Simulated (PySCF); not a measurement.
# NMR shielding calculation, with input and output: C$_{5}$H$_{11}$B

System: C$_{5}$H$_{11}$B.
Method: GIAO revPBE/pcSseg-1 NMR shielding, non-relativistic, gas phase (PySCF 2.14.0).

The geometry comes from this level: PBE0-D3(BJ)/def2-SVP. Figures and captions count atoms from 1; the log counts them from 0 in places.

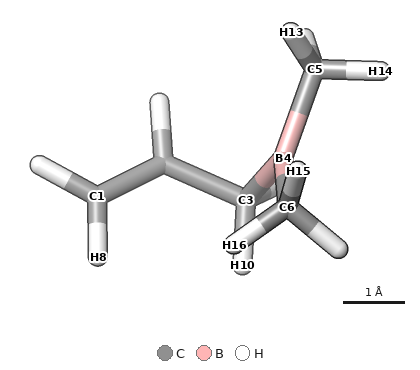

*The input geometry (stick view, seen at a tilt; atoms are numbered from 1 in the order of the input).*

### The input
```
{"job": {"kind": "nmr", "xc": "revPBE", "basis": "pcSseg-1", "pop": false}, "charge": 0, "multiplicity": 1}
C      2.403139    -0.600731     0.178586
C      1.402645    -0.059328     0.882146
C      0.034112    -0.650780     1.051332
B     -0.776565     0.104041    -0.084443
C     -1.261731     1.583636     0.134940
C     -1.081947    -0.652989    -1.427725
H      3.360967    -0.086816     0.063271
H      2.303541    -1.583184    -0.295160
H      1.558229     0.931817     1.327014
H      0.061018    -1.741537     0.907054
H     -0.355197    -0.423405     2.057184
H     -0.926227     2.059618     1.067979
H     -0.994124     2.230177    -0.717331
H     -2.368127     1.567105     0.147562
H     -1.391766    -0.012852    -2.266899
H     -0.237324    -1.284905    -1.745730
H     -1.913751    -1.353693    -1.220962
```

The first line tells a small driver script what to run in PySCF; the rest is the geometry in Å.

Hardware: 1 CPU thread, shared host.

Run as:
```bash
OMP_NUM_THREADS=1 python <driver script> task.json out
```

### What the program printed
```
coarse grid: 13336 points
cycle   1  E = -221.7238471727  dE =  1.820e-01  |g| = 6.976e-01  |ddm| = 3.507e+00
cycle   2  E = -221.5656632983  dE =  1.582e-01  |g| = 1.017e+00  |ddm| = 1.704e+00
cycle   3  E = -221.8585173240  dE = -2.929e-01  |g| = 6.719e-02  |ddm| = 1.135e+00
cycle   4  E = -221.8587799647  dE = -2.626e-04  |g| = 5.959e-02  |ddm| = 1.091e-01
cycle   5  E = -221.8597085472  dE = -9.286e-04  |g| = 1.481e-02  |ddm| = 5.664e-02
cycle   6  E = -221.8597685900  dE = -6.004e-05  |g| = 2.689e-03  |ddm| = 1.615e-02
cycle   7  E = -221.8597704718  dE = -1.882e-06  |g| = 6.626e-04  |ddm| = 3.241e-03
final grid: 126344 points
cycle   8  E = -221.8959052940  dE = -5.102e-05  |g| = 1.336e-02  |ddm| = 4.812e-02
cycle   9  E = -221.8958440990  dE =  6.120e-05  |g| = 2.009e-02  |ddm| = 2.979e-02
cycle  10  E = -221.8959512858  dE = -1.072e-04  |g| = 2.568e-03  |ddm| = 1.898e-02
cycle  11  E = -221.8959531183  dE = -1.832e-06  |g| = 2.448e-04  |ddm| = 2.217e-03
cycle  12  E = -221.8959531333  dE = -1.501e-08  |g| = 6.823e-05  |ddm| = 3.230e-04
cycle  13  E = -221.8959531345  dE = -1.199e-09  |g| = 2.133e-05  |ddm| = 9.666e-05
cycle  14  E = -221.8959531346  dE = -1.073e-10  |g| = 6.040e-06  |ddm| = 2.255e-05
```

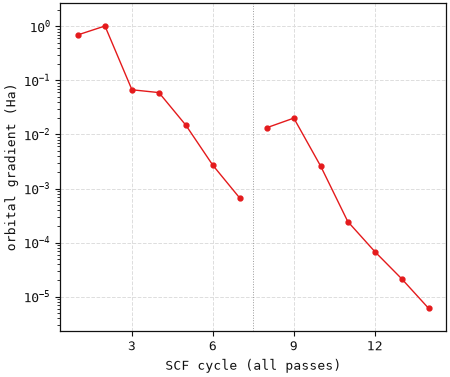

*Convergence of the self-consistent field: orbital gradient against the SCF cycle. The dotted line marks the change from a coarse to the final integration grid.*

The first 7 cycles use a coarse grid, the final grid takes over at cycle 8, and the field converges after 14 cycles in all.

```
converged SCF energy = -221.8959531346

GIAO shielding tensors (ppm)
atom      isotropic    diamagn.    paramagn.     s11        s22        s33       span
  0 C       58.625     253.930    -195.304    -49.929     76.595    149.210    199.138
  1 C       45.499     258.077    -212.578    -65.294     50.272    151.519    216.813
  2 C      137.189     250.811    -113.622    110.984    145.010    155.573     44.589
  3 B       19.995     190.587    -170.592    -41.012    -14.806    115.803    156.815
  4 C      165.183     251.304     -86.121    148.217    167.664    179.670     31.453
  5 C      167.001     251.612     -84.610    152.794    168.019    180.191     27.396
  6 H       26.064      29.420      -3.356     23.040     25.281     29.872      6.831
  7 H       26.044      31.822      -5.777     22.541     25.750     29.842      7.301
  8 H       25.494      32.768      -7.274     23.158     24.971     28.353      5.195
  9 H       29.025      32.779      -3.754     27.341     27.948     31.786      4.445
 10 H       28.871      31.220      -2.349     26.329     27.721     32.564      6.236
 11 H       30.427      31.697      -1.271     27.024     29.654     34.601      7.577
 12 H       30.273      30.785      -0.512     27.228     28.792     34.799      7.571
 13 H       30.598      29.403       1.194     27.084     29.267     35.442      8.358
 14 H       30.512      31.014      -0.501     27.019     29.378     35.141      8.122
 15 H       30.179      32.179      -2.000     26.534     29.747     34.257      7.723
 16 H       30.842      29.979       0.863     27.318     29.268     35.940      8.622
```

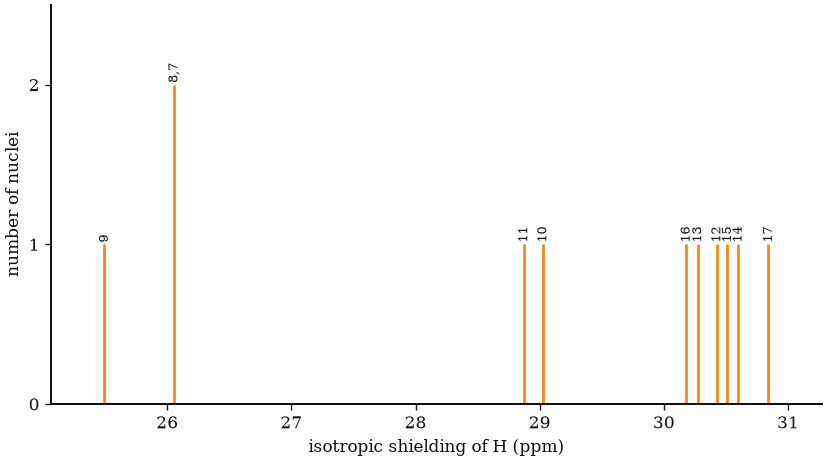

*Isotropic shieldings of the hydrogen nuclei in this fixed geometry, labelled by atom number; shielding grows to the right, so chemical shift grows to the left.*

The least shielded is H9 (25.5 ppm), the most shielded H17 (30.8 ppm).

### Key numbers

```csv
quantity,value
outcome,converged
total energy,−221.895953 hartree
HOMO,−5.89 eV
LUMO,−1.49 eV
dipole moment,0.42 D
"isotropic shielding, C",45.5 to 167.0 ppm
"isotropic shielding, B",20.0 ppm
"isotropic shielding, H",25.5 to 30.8 ppm
wall time,25 s
peak memory,0.6 GiB
```

Hardware used: one thread of Arm Neoverse V1. The machine was shared with other jobs.
